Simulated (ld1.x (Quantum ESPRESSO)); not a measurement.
# Holmium: generating and testing a PAW potential

Task: generate the file, and judge it by its errors in other configurations, its logarithmic derivatives, its ghosts and its cutoff.

Method: ld1.x (Quantum ESPRESSO) 7.5, LDA (PW92), scalar-relativistic.

### Step 1. Settings

Typed settings, in words:

* element: holmium (Ho, Z = 67)
* type: PAW
* frozen core: [Kr] 4d10
* valence charge: 21
* reference configuration: 4f11 5s2 5p6 5d0 6s1.75 6p0 (charge +0.25)
* partial waves: 5s (bound): rcut 1.65, rcutus 2.25 bohr; 6s (bound): rcut 1.65, rcutus 2.25 bohr; 5p (bound): rcut 2.30, rcutus 2.95 bohr; 6p (bound, empty): rcut 2.30, rcutus 2.95 bohr; 5d (bound, empty): rcut 1.70, rcutus 2.30 bohr; 5d channel at 0.4 Ry: rcut 1.70, rcutus 2.30 bohr; 4f (bound): rcut 0.80, rcutus 1.05 bohr; 4f channel at 0.9 Ry: rcut 0.80, rcutus 1.05 bohr
* local potential: all-electron potential smoothed inside 1.50 bohr (lloc = -1)
* core correction: Bessel-smoothed model core, default radius (core density twice the valence density)
* augmentation charge: GAUSS, radius 0.80 bohr

### Step 2. Generating the potential

Input file Ho.in:

```
 &input
   title='Ho', zed=67., rel=1, dft='PW', iswitch=3,
   config='[Xe] 4f11 5d0 6s1.75 6p0',
   nld=4, rlderiv=3.20, eminld=-6.0, emaxld=5.0, deld=0.02
 /
 &inputp
   pseudotype=3, lpaw=.true., tm=.true., lloc=-1, rcloc=1.50,
   nlcc=.true., new_core_ps=.true.,
   which_augfun='GAUSS', rmatch_augfun=0.80,
   file_pseudopw='Ho.UPF', file_wfcaegen='ae.wfc', file_wfcncgen='nc.wfc', file_beta='beta', file_chi='chi', file_wfcusgen='us.wfc'
 /
8
5S  1  0   2.00   0.00  1.65  2.25  0.0
6S  2  0   1.75   0.00  1.65  2.25  0.0
5P  2  1   6.00   0.00  2.30  2.95  0.0
6P  3  1   0.00   0.00  2.30  2.95  0.0
5D  3  2   0.00   0.00  1.70  2.30  0.0
5D  3  2   0.00   0.40  1.70  2.30  0.0
4F  4  3  11.00   0.00  0.80  1.05  0.0
4F  4  3   0.00   0.90  0.80  1.05  0.0
 &test
   configts(1)='4f11 5s2 5p6 5d0 6s1.75 6p0'
 /
```

Command:

```console
$ ld1.x < Ho.in > Ho.out
```

What the program wrote to Ho.out (without the banner and most projector matrices):

```text
     Program LD1 v.7.5
     --------------------------- All-electron run ----------------------------

     Ho
     scalar relativistic calculation

     atomic number is 67.00
     dft =PW   lsd =0 sic =0 latt =0  beta=0.20 tr2=1.0E-14
     Exchange-correlation= PW
                           (   1   4   0   0   0   0   0)
     mesh =1265 r(mesh) =  99.01857 a.u. xmin = -7.00 dx = 0.01250
     1 Ry =  13.60569312 eV, c = 137.03599908

     n l     nl                  e(Ry)          e(Ha)          e(eV)
     1 0     1S 1( 2.00)     -4075.6421     -2037.8211    -55451.9358
     2 0     2S 1( 2.00)      -681.8891      -340.9446     -9277.5743
     2 1     2P 1( 6.00)      -604.3417      -302.1709     -8222.4878
     3 0     3S 1( 2.00)      -152.3421       -76.1710     -2072.7196
     3 1     3P 1( 6.00)      -128.6475       -64.3238     -1750.3390
     4 0     4S 1( 2.00)       -30.1377       -15.0689      -410.0444
     4 1     4P 1( 6.00)       -22.3362       -11.1681      -303.9000
     3 2     3D 1(10.00)       -98.5285       -49.2642     -1340.5479
     5 0     5S 1( 2.00)        -3.8276        -1.9138       -52.0767
     5 1     5P 1( 6.00)        -2.0245        -1.0123       -27.5450
     4 2     4D 1(10.00)       -11.7990        -5.8995      -160.5333
     4 3     4F 1(11.00)        -0.3593        -0.1797        -4.8888
     5 2     5D 1( 0.00)        -0.1874        -0.0937        -2.5500
     6 0     6S 1( 1.75)        -0.3817        -0.1909        -5.1937
     6 1     6P 1( 0.00)        -0.1630        -0.0815        -2.2178

     final scf error:  3.8E-15 reached in  26 iterations

     Etot =  -25216.454770 Ry,  -12608.227385 Ha, -343087.345250 eV

     Ekin =   27267.678523 Ry,   13633.839262 Ha,  370995.666161 eV
     Encl =  -61808.126234 Ry,  -30904.063117 Ha, -840942.398041 eV
     Eh   =    9848.240901 Ry,    4924.120450 Ha,  133992.143497 eV
     Exc  =    -524.247960 Ry,    -262.123980 Ha,   -7132.756866 eV

     normalization and overlap integrals

     s(1S/1S) =  1.000000  <r> =   0.0208  <r2> =    0.0006  r(max) =   0.0132
     s(2S/2S) =  1.000000  <r> =   0.0881  <r2> =    0.0092  r(max) =   0.0749
     s(2P/2P) =  1.000000  <r> =   0.0781  <r2> =    0.0074  r(max) =   0.0605
     s(3S/3S) =  1.000000  <r> =   0.2301  <r2> =    0.0605  r(max) =   0.2113
     s(3P/3P) =  1.000000  <r> =   0.2290  <r2> =    0.0608  r(max) =   0.2086
     s(4S/4S) =  1.000000  <r> =   0.5191  <r2> =    0.3043  r(max) =   0.4821
     s(4P/4P) =  1.000000  <r> =   0.5504  <r2> =    0.3449  r(max) =   0.5068
     s(3D/3D) =  1.000000  <r> =   0.2079  <r2> =    0.0508  r(max) =   0.1687
     s(5S/5S) =  1.000000  <r> =   1.2760  <r2> =    1.8363  r(max) =   1.1278
     s(5P/5P) =  1.000000  <r> =   1.5223  <r2> =    2.6472  r(max) =   1.2941
     s(4D/4D) =  1.000000  <r> =   0.5967  <r2> =    0.4137  r(max) =   0.5196
     s(4F/4F) =  1.000000  <r> =   0.8542  <r2> =    1.0221  r(max) =   0.5196
     s(5D/5D) =  1.000000  <r> =   3.2024  <r2> =   12.9202  r(max) =   2.0809
     s(6S/6S) =  1.000000  <r> =   3.8984  <r2> =   17.2627  r(max) =   3.3046
     s(6P/6P) =  1.000000  <r> =   5.3995  <r2> =   33.3093  r(max) =   4.5168

     ------------------------ End of All-electron run ------------------------

     --------------------- Generating PAW atomic setup --------------------

      Generating local potential from pseudized AE potential:
      Matching radius rcloc =   1.5000

      Local pseudo, rcloc= 1.485 Estimated cut-off energy=    11.28 Ry

      Computing core charge for nlcc:

       r > 0.72 : true rho core
      Core charge pseudized with two Bessel functions
      Integrated core pseudo-charge :  27.14
      Wfc-us  5S rcutus= 2.271  Estimated cut-off energy=    10.93 Ry
      Wfc-us  6S rcutus= 2.271  Estimated cut-off energy=    22.28 Ry
      Wfc-us  5P rcutus= 2.916  Estimated cut-off energy=    10.32 Ry
      Wfc-us  6P rcutus= 2.916  Estimated cut-off energy=    19.44 Ry
      Wfc-us  5D rcutus= 2.329  Estimated cut-off energy=    20.59 Ry
      Wfc-us  5D rcutus= 2.329  Estimated cut-off energy=    22.22 Ry
      Wfc-us  4F rcutus= 1.046  Estimated cut-off energy=   143.82 Ry
      Wfc-us  4F rcutus= 1.046  Estimated cut-off energy=   155.50 Ry

     Required augmentation: GAUSS   radius:    0.800000
     Message from routine us2paw:
     GAUSS augmentation functions are ususally harder than BESSEL; use BESSEL instead unless you have discontinuity in local potential

     Estimated PAW energy = -813.440016 Ryd

     The PAW screened D coefficients
     7.22744     5.72454     0.00000     0.00000     0.00000     0.00000
     0.00000     0.00000
     5.72454     3.68440     0.00000     0.00000     0.00000     0.00000
     0.00000     0.00000
     0.00000     0.00000    -0.63869     1.30439     0.00000     0.00000
     0.00000     0.00000
     0.00000     0.00000     1.30439     1.47829     0.00000     0.00000
     0.00000     0.00000
     0.00000     0.00000     0.00000     0.00000     0.16536     0.16150
     0.00000     0.00000
     0.00000     0.00000     0.00000     0.00000     0.16150     0.16101
     0.00000     0.00000
     0.00000     0.00000     0.00000     0.00000     0.00000     0.00000
    -5.81894    -3.23200
     0.00000     0.00000     0.00000     0.00000     0.00000     0.00000
    -3.23200    -1.78311

     The PAW descreened D coefficients (US)
     0.90014    -5.99084     0.00000     0.00000     0.00000     0.00000
     0.00000     0.00000
    -5.99084    -4.91075     0.00000     0.00000     0.00000     0.00000
     0.00000     0.00000
     0.00000     0.00000    20.24822    -7.32361     0.00000     0.00000
     0.00000     0.00000
     0.00000     0.00000    -7.32361   -11.46675     0.00000     0.00000
     0.00000     0.00000
     0.00000     0.00000     0.00000     0.00000     0.37917     0.50007
     0.00000     0.00000
     0.00000     0.00000     0.00000     0.00000     0.50007     0.60528
     0.00000     0.00000
     0.00000     0.00000     0.00000     0.00000     0.00000     0.00000
     7.33526     4.87251
     0.00000     0.00000     0.00000     0.00000     0.00000     0.00000
     4.87251     3.28134

     ------------------- End of pseudopotential generation -------------------

     [... the all-electron block is printed once more ...]


     Computing logarithmic derivative in   3.20296
     Computing logarithmic derivative in   3.20296
     Computing the partial wave expansion
     R is outside the sphere for l=    0 j= 0.00
     R is outside the sphere for l=    0 j= 0.00
     R is outside the sphere for l=    1 j= 0.00
     R is outside the sphere for l=    1 j= 0.00
     R is outside the sphere for l=    2 j= 0.00
     R is outside the sphere for l=    2 j= 0.00
     R is outside the sphere for l=    3 j= 0.00
     R is outside the sphere for l=    3 j= 0.00

     ---------------------- Testing the pseudopotential ----------------------

     Ho
     scalar relativistic calculation

     atomic number is 67.00   valence charge is 21.00
     dft = SLA  PW   NOGX NOGC   lsd =0 sic =0 latt =0  beta=0.20 tr2=1.0E-14
     mesh =1265 r(mesh) =  99.01857 xmin = -7.00 dx = 0.01250

     n l     nl             e AE (Ry)        e PS (Ry)    De AE-PS (Ry)
     4 3     4F   1(11.00)       -0.35932       -0.35943        0.00011
     1 0     5S   1( 2.00)       -3.82757       -3.82774        0.00018
     2 1     5P   1( 6.00)       -2.02452       -2.02456        0.00004
     3 2     5D   1( 0.00)       -0.18742       -0.18743        0.00001
     2 0     6S   1( 1.75)       -0.38173       -0.38180        0.00007
     3 1     6P   1( 0.00)       -0.16300       -0.16307        0.00006

     eps = 4.0E-15  iter = 47

     Etot =  -25216.454770 Ry,  -12608.227385 Ha, -343087.345250 eV
     Etotps =  -813.440029 Ry,    -406.720015 Ha,  -11067.415411 eV

     Ekin =     638.497117 Ry,     319.248558 Ha,    8687.195833 eV
     Encl =   -1252.074186 Ry,    -626.037093 Ha,  -17035.337143 eV
     Ehrt =     324.385079 Ry,     162.192539 Ha,    4413.483837 eV
     Ecxc =    -524.248039 Ry,    -262.124020 Ha,   -7132.757939 eV
     (Ecc =    -107.389202 Ry,     -53.694601 Ha,   -1461.104532 eV)

     ---------------------- End of pseudopotential test ----------------------
```

It took 5.9 s on 1 thread of AMD EPYC 9R45, shared host. This counts the later configuration tests of the new file too.

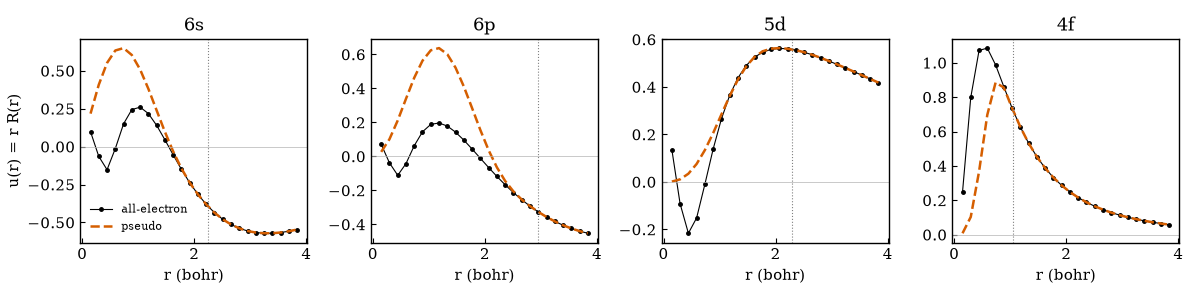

Bound waves of the atom and their pseudo partners (6s, 6p, 5d, 4f), with the matching radii dotted. The curves join 26 sampled radii, too few to resolve the innermost nodes.

[end of part 1 of 2]
